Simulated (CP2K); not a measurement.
# PF3 (phosphorus trifluoride) at GFN1-xTB

Aim: the vertical electron affinity of PF3 (phosphorus trifluoride) at GFN1-xTB, from 2 runs. 

The results are computed with CP2K 2026.2.

4 further runs of the same task are left out: 2 that didn't finish, 2 set aside as unsound or not needed.

## Step 1: The molecule

PF3 has 4 atoms, charge 0, and is taken as a singlet. As SMILES, `FP(F)F`. The coordinates come from a PBE0-D4/def2-TZVP relaxation.

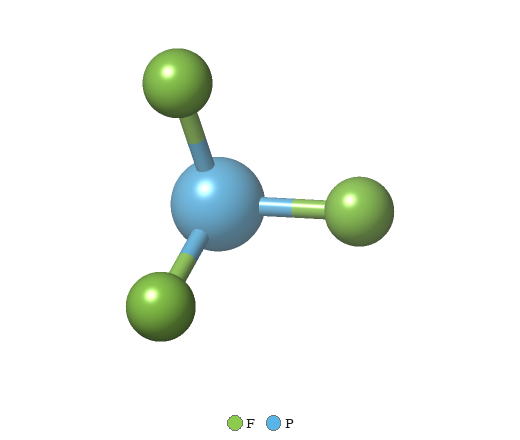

Viewed from a chosen angle; fluorine green, phosphorus blue.

## Step 2: The energy at GFN1-xTB

qs.inp

```
&GLOBAL
  PROJECT_NAME qs
  RUN_TYPE ENERGY
  PRINT_LEVEL MEDIUM
&END GLOBAL

&FORCE_EVAL
  METHOD QUICKSTEP
  &DFT
    CHARGE 0
    MULTIPLICITY 1
    &QS
      METHOD XTB
      EPS_DEFAULT 1.0E-10
      &XTB
        GFN_TYPE 1
        CHECK_ATOMIC_CHARGES F
      &END XTB
    &END QS
    &POISSON
      PERIODIC NONE
      POISSON_SOLVER ANALYTIC
    &END POISSON
    &SCF
      SCF_GUESS ATOMIC
      EPS_SCF 1.0E-06
      MAX_SCF 40
      &OT ON
        MINIMIZER CG
        PRECONDITIONER FULL_SINGLE_INVERSE
        LINESEARCH 3PNT
      &END OT
      &OUTER_SCF
        EPS_SCF 1.0E-06
        MAX_SCF 10
      &END OUTER_SCF
    &END SCF
    &PRINT
      &MOMENTS
        PERIODIC F
        REFERENCE COM
        MAX_MOMENT 1
      &END MOMENTS
      &MO_CUBES
        NLUMO 5
        NHOMO -1
        WRITE_CUBE F
      &END MO_CUBES
      &HIRSHFELD OFF
      &END HIRSHFELD
    &END PRINT
  &END DFT
  &SUBSYS
    &CELL
      ABC [angstrom] 9.9 9.7 9.6
      PERIODIC NONE
    &END CELL
    &COORD
      F      0.834400    -0.663200     0.874500
      P     -0.297500     0.314600     0.392300
      F     -1.061900    -0.696500    -0.536900
      F      0.525000     1.045200    -0.730000
    &END COORD
    &TOPOLOGY
      &CENTER_COORDINATES
      &END CENTER_COORDINATES
    &END TOPOLOGY
  &END SUBSYS
&END FORCE_EVAL
```

The run is started by

```console
$ OMP_NUM_THREADS=1 cp2k.psmp -i qs.inp -o qs.out
```

The program printed:

```text
CP2K| version string:                                       CP2K version 2026.2
 CP2K| Input file name                                                    qs.inp

 GLOBAL| Basis set file name                                           BASIS_SET
 GLOBAL| Potential file name                                           POTENTIAL
 GLOBAL| Coordinate file name                                      __STD_INPUT__
 GLOBAL| Method name                                                        CP2K
 GLOBAL| Project name                                                         qs
 GLOBAL| Run type                                                         ENERGY
 GLOBAL| FFT library                                                       FFTW3
 GLOBAL| Diagonalization library                                       ScaLAPACK
 GLOBAL| Global print level                                               MEDIUM
 GLOBAL| Total number of message passing processes                             1
 GLOBAL| Number of threads for this process                                    1
 GLOBAL| CPU model name                                                  UNKNOWN

 CELL| Volume [angstrom^3]:                                           921.888000
 CELL| Vector a [angstrom]:       9.900     0.000     0.000   |a| =     9.900000
 CELL| Vector b [angstrom]:       0.000     9.700     0.000   |b| =     9.700000
 CELL| Vector c [angstrom]:       0.000     0.000     9.600   |c| =     9.600000
 CELL| Angle (b,c), alpha [degree]:                                    90.000000
 CELL| Angle (a,c), beta  [degree]:                                    90.000000
 CELL| Angle (a,b), gamma [degree]:                                    90.000000
 CELL| Numerically orthorhombic:                                             YES
 CELL| Periodicity                                                          NONE

 GENERATE|  Preliminary Number of Bonds generated:                             0
 GENERATE|  Achieved consistency in connectivity generation.

 xTB| Parameter file                                             xTB1_parameters
 xTB| Basis expansion STO-NG                                                   6
 xTB| Basis expansion STO-NG for Hydrogen                                      4
 xTB| Repulsive pair potential accuracy                               0.1000E-09
 xTB| Repulsive enhancement factor                                      0.000000
 xTB| Halogen interaction potential                                            T
 xTB| Halogen interaction potential cutoff radius                         20.000
 xTB| Nonbonded interactions                                                   F
 xTB| vdW potential type:                                              DFTD3(BJ)
 xTB| D3 Dispersion: Parameter                                         dftd3.dat
 xTB| Huckel constants ks kp kd                        1.850     2.250     2.000
 xTB| Huckel constants ksp k2sh                                  2.080     2.850
 xTB| Mataga-Nishimoto exponent                                            2.000
 xTB| Repulsion potential exponent                                         1.500
 xTB| Coordination number scaling kcn(s) kcn(p) kc     0.006    -0.003    -0.005
 xTB| Electronegativity scaling                                           -0.007
 xTB| Halogen potential scaling kxr kx2                          1.300     0.440
 xTB| SCC mixer:                                                       AUTO
 xTB| tblite accuracy:                                                 1.000E+00
 xTB| tblite SCC mixer damping:                                            0.400
 xTB| tblite SCC mixer iterations:                                           250
 xTB| tblite SCC mixer memory:                                               250
 xTB| tblite SCC mixer solver:                                         GVD
 xTB| tblite SCC mixer omega0:                                         1.000E-02
 xTB| tblite SCC mixer min weight:                                     1.000E+00
 xTB| tblite SCC mixer max weight:                                     1.000E+05
 xTB| tblite SCC mixer weight factor:                                  1.000E-02

 vdW POTENTIAL|                                                   Pair Potential
 vdW POTENTIAL|          DFT-D3 (Version 3.1)
 vdW POTENTIAL|          Potential Form: S. Grimme et al, JCP 132: 154104 (2010)
 vdW POTENTIAL|          BJ Damping: S. Grimme et al, JCC 32: 1456 (2011)
 vdW POTENTIAL|          Cutoff Radius [Bohr]:                             15.00
 vdW POTENTIAL|          s6 Scaling Factor:                               1.0000
 vdW POTENTIAL|          a1 Damping Factor:                               0.6300
 vdW POTENTIAL|          s8 Scaling Factor:                               2.4000
 vdW POTENTIAL|          a2 Damping Factor:                               5.0000
 vdW POTENTIAL|          Cutoff for CN calculation:                   0.1000E-05

 ATOMIC KIND INFORMATION

  1. Atomic kind: F                                     Number of atoms:       3

     Orbital Basis Set                                           Fluorine_STO-6G

       Number of orbital shell sets:                                           2
       Number of orbital shells:                                               2
       Number of primitive Cartesian functions:                               12
       Number of Cartesian basis functions:                                    4
       Number of spherical basis functions:                                    4
       Norm type:                                                              2

     AE Potential information for                                       Fluorine
       Gaussian exponent of the core charge distribution:               3.858025
       Electronic configuration (s p d ...):                       2   5   0   0

  2. Atomic kind: P                                     Number of atoms:       1

     Orbital Basis Set                                         Phosphorus_STO-6G

       Number of orbital shell sets:                                           3
       Number of orbital shells:                                               3
       Number of primitive Cartesian functions:                               18
       Number of Cartesian basis functions:                                   10
       Number of spherical basis functions:                                    9
       Norm type:                                                              2

     AE Potential information for                                     Phosphorus
       Gaussian exponent of the core charge distribution:               1.779993
       Electronic configuration (s p d ...):                       2   3   0   0

 MOLECULE KIND INFORMATION

 All atoms are their own molecule, skipping detailed information

 TOTAL NUMBERS AND MAXIMUM NUMBERS

  Total number of            - Atomic kinds:                                   2
                             - Atoms:                                          4
                             - Shell sets:                                     9
                             - Shells:                                         9
                             - Primitive Cartesian functions:                 54
                             - Cartesian basis functions:                     22
                             - Spherical basis functions:                     21

  Maximum angular momentum of the orbital basis functions:                     2

 MODULE QUICKSTEP: ATOMIC COORDINATES IN ANGSTROM

   Atom Kind Element         X             Y             Z       Z(eff)     Mass
      1    1 F     9      5.898150      4.012450      5.602250   7.0000  18.9984
      2    2 P    15      4.766250      4.990250      5.120050   5.0000  30.9738
      3    1 F     9      4.001850      3.979150      4.190850   7.0000  18.9984
      4    1 F     9      5.588750      5.720850      3.997750   7.0000  18.9984

 SCF PARAMETERS         Density guess:                                    ATOMIC
                        --------------------------------------------------------
                        max_scf:                                              40
                        max_scf_history:                                       0
                        max_diis:                                              4
                        --------------------------------------------------------
                        eps_scf:                                        1.00E-06
                        eps_scf_history:                                0.00E+00
                        eps_diis:                                       0.00E+00
                        eps_eigval:                                     1.00E-05
                        --------------------------------------------------------
                        level_shift [a.u.]:                             0.000000
                        --------------------------------------------------------
                        Outer loop SCF in use
                        No variables optimised in outer loop
                        eps_scf                                         1.00E-06
                        max_scf                                               10
                        No outer loop optimization
                        step_size                                       5.00E-01

 PW_GRID| Information for grid number                                          1
 PW_GRID| Cutoff [a.u.]                                                      1.0
 PW_GRID| spherical cutoff:                                                   NO
 PW_GRID|   Bounds   1             -4       4                Points:           9
 PW_GRID|   Bounds   2             -4       4                Points:           9
 PW_GRID|   Bounds   3             -4       4                Points:           9
 PW_GRID| Volume element (a.u.^3)   8.534         Volume (a.u.^3)      6221.2087
 PW_GRID| Grid span                                                    FULLSPACE

 POISSON| Solver                                                        ANALYTIC
 POISSON| Periodicity                                                       NONE

 Extrapolation method: initial_guess

 Number of electrons:                                                         26
 Number of occupied orbitals:                                                 13
 Number of molecular orbitals:                                                13

 Number of orbital functions:                                                 21
 Number of independent orbital functions:                                     21

 SCF WAVEFUNCTION OPTIMIZATION

  ----------------------------------- OT ---------------------------------------
  Minimizer      : CG                  : conjugate gradient
  Preconditioner : FULL_SINGLE_INVERSE : inversion of
                                         H + eS - 2*(Sc)(c^T*H*c+const)(Sc)^T
  Precond_solver : DEFAULT
  Line search    : 3PNT                : 3 energies
  stepsize       :    0.08000000                  energy_gap     :    0.08000000
  eps_taylor     :   0.10000E-15                  max_taylor     :             4
  ----------------------------------- OT ---------------------------------------

  Step     Update method      Time    Convergence         Total energy    Change
  ------------------------------------------------------------------------------
     1 OT CG       0.64E-01    0.0     0.37806645       -17.8307490922 -1.78E+01
     - OT LS       0.32E-01    0.0                      -16.4025879572
     - OT LS       0.19E-01    0.0                      -17.9893046293
     2 OT CG       0.15E-01    0.0     0.03509126       -18.2007545179 -3.70E-01
     - OT LS       0.21E-01    0.0                      -18.2044042309
     - OT LS       0.84E-01    0.0                      -18.2056622653
     3 OT CG       0.67E-01    0.0     0.00845929       -18.2118973790 -1.11E-02
     - OT LS       0.34E-01    0.0                      -18.2118964155
     - OT LS       0.34E-01    0.0                      -18.2122248799
     4 OT CG       0.27E-01    0.0     0.00679742       -18.2122248808 -3.28E-04
     - OT LS       0.38E-01    0.0                      -18.2124965254
     - OT LS       0.68E-01    0.0                      -18.2125674500
     5 OT CG       0.54E-01    0.0     0.00294483       -18.2126508132 -4.26E-04
     - OT LS       0.76E-01    0.0                      -18.2127231671
     - OT LS       0.62E-01    0.0                      -18.2127210620
     6 OT CG       0.50E-01    0.0     0.00143577       -18.2127244569 -7.36E-05
     - OT LS       0.70E-01    0.0                      -18.2127417334
     - OT LS       0.65E-01    0.0                      -18.2127425752
     7 OT CG       0.52E-01    0.0     0.00045581       -18.2127426905 -1.82E-05
     - OT LS       0.73E-01    0.0                      -18.2127438895
     - OT LS       0.44E-01    0.0                      -18.2127433960
     8 OT CG       0.35E-01    0.0     0.00042924       -18.2127439313 -1.24E-06
     - OT LS       0.49E-01    0.0                      -18.2127450738
     - OT LS       0.50E-01    0.0                      -18.2127451842
     9 OT CG       0.40E-01    0.0     0.00013034       -18.2127451845 -1.25E-06
     - OT LS       0.56E-01    0.0                      -18.2127453316
     - OT LS       0.98E-01    0.0                      -18.2127453693
    10 OT CG       0.78E-01    0.0     0.00002468       -18.2127454107 -2.26E-07
     - OT LS       0.11E+00    0.0                      -18.2127454164
     - OT LS       0.69E-01    0.0                      -18.2127454146
    11 OT CG       0.56E-01    0.0     0.00002856       -18.2127454165 -5.78E-09
     - OT LS       0.78E-01    0.0                      -18.2127454190
     - OT LS       0.35E-01    0.0                      -18.2127454144
    12 OT CG       0.28E-01    0.0     0.00000709       -18.2127454203 -3.87E-09
     - OT LS       0.39E-01    0.0                      -18.2127454207
     - OT LS       0.71E-01    0.0                      -18.2127454207
    13 OT CG       0.57E-01    0.0     0.00000374       -18.2127454208 -4.86E-10
     - OT LS       0.79E-01    0.0                      -18.2127454209
     - OT LS       0.63E-01    0.0                      -18.2127454209
    14 OT CG       0.50E-01    0.0     0.00000166       -18.2127454210 -1.20E-10
     - OT LS       0.71E-01    0.0                      -18.2127454210
     - OT LS       0.72E-01    0.0                      -18.2127454210
    15 OT CG       0.57E-01    0.0     0.00000161       -18.2127454210 -2.68E-11
     - OT LS       0.29E-01    0.0                      -18.2127454210
     - OT LS       0.28E-01    0.0                      -18.2127454210
    16 OT CG       0.22E-01    0.0     0.00000039       -18.2127454210 -9.81E-12

  *** SCF run converged in    16 steps ***

  Core Hamiltonian energy:                                    -18.25696185663674
  Repulsive potential energy:                                   0.02470015937578
  Electronic energy:                                            0.01676826118191
  DFTB3 3rd order energy:                                       0.00339645491934
  Dispersion energy:                                           -0.00064843982705
  Correction for halogen bonding:                               0.00000000000000

  Total energy:                                               -18.21274542098676

  outer SCF iter =    1 RMS gradient =   0.39E-06 energy =        -18.2127454210
  outer SCF loop converged in   1 iterations or   46 steps

 MULLIKEN POPULATION ANALYSIS

  # Atom   Element   Kind        Atomic population                    Net charge
       1     F          1                 7.141895                     -0.141895
       3     F          1                 7.141931                     -0.141931
       4     F          1                 7.141900                     -0.141900
       2     P          2                 4.574274                      0.425726
 # Total charge                          26.000000                     -0.000000

 TB_DIPOLE| Dipole type                                             non-periodic
 TB_DIPOLE| Ref. Point [Bohr]       9.49256839       8.91667012       9.03503167
 TB_DIPOLE| Moment [a.u.]          -0.31904440       0.33746531       0.42087208
 TB_DIPOLE| Moment [Debye]         -0.81092990       0.85775118       1.06975003
 TB_DIPOLE| Derivative [a.u.]       0.00000000       0.00000000       0.00000000

 -------------------------------------------------------------------------------
 ----                             MULTIGRID INFO                            ----
 -------------------------------------------------------------------------------
 total grid count     :           930              cutoff [a.u.]            1.00

 PW_GRID| Information for grid number                                          2
 PW_GRID| Cutoff [a.u.]                                                      1.0
 PW_GRID| spherical cutoff:                                                   NO
 PW_GRID|   Bounds   1             -4       4                Points:           9
 PW_GRID|   Bounds   2             -4       4                Points:           9
 PW_GRID|   Bounds   3             -4       4                Points:           9
 PW_GRID| Volume element (a.u.^3)   8.534         Volume (a.u.^3)      6221.2087
 PW_GRID| Grid span                                                    FULLSPACE

 POISSON| Solver                                                        ANALYTIC
 POISSON| Periodicity                                                       NONE

  Eigenvalues of the occupied subspace spin            1
 ---------------------------------------------
      -0.94833252     -0.91751835     -0.91750400     -0.76735474
      -0.64678378     -0.64678202     -0.64325533     -0.61881192
      -0.61880743     -0.59315930     -0.59261540     -0.59260991
      -0.53336006
 Fermi Energy [eV] :  -14.513465

 ENERGY| Total FORCE_EVAL ( QS ) energy [hartree]            -18.212745420986760

 MEMORY| Estimated peak process memory [MiB]                                 151

 -------------------------------------------------------------------------------
 ----                             MULTIGRID INFO                            ----
 -------------------------------------------------------------------------------
 total grid count     :          2502              cutoff [a.u.]            1.00

 -------------------------------------------------------------------------------
 -                                                                             -
 -                                T I M I N G                                  -
 -                                                                             -
 -------------------------------------------------------------------------------
 SUBROUTINE                       CALLS  ASD         SELF TIME        TOTAL TIME
                                MAXIMUM       AVERAGE  MAXIMUM  AVERAGE  MAXIMUM
 CP2K                                 1  1.0    0.004    0.004    0.233    0.233
 qs_energies                          1  2.0    0.000    0.000    0.177    0.177
 scf_env_do_scf                       1  3.0    0.000    0.000    0.173    0.173
 scf_env_do_scf_inner_loop           46  4.0    0.002    0.002    0.166    0.166
 qs_scf_new_mos                      46  5.0    0.000    0.000    0.156    0.156
 qs_scf_loop_do_ot                   46  6.0    0.000    0.000    0.156    0.156
 ot_scf_mini                         46  7.0    0.000    0.000    0.146    0.146
 dbcsr_multiply_generic             692  9.8    0.009    0.009    0.134    0.134
 ot_mini                             46  8.0    0.000    0.000    0.067    0.067
 qs_ot_get_derivative                16  9.0    0.000    0.000    0.061    0.061
 make_m2s                          1384 10.8    0.004    0.004    0.058    0.058
 qs_ot_get_p                         47  8.0    0.000    0.000    0.054    0.054
 qs_init_subsys                       1  2.0    0.002    0.002    0.051    0.051
 qs_ot_get_derivative_taylor         15 10.0    0.000    0.000    0.049    0.049
 qs_dispersion_pairpot_init           1  3.0    0.046    0.046    0.046    0.046
 -------------------------------------------------------------------------------

 -------------------------------------------------------------------------------
```

Run time: 0.42 s. Hardware: 1 thread of Arm Neoverse V2, shared host.

(Part 1 of 2 ends here.)
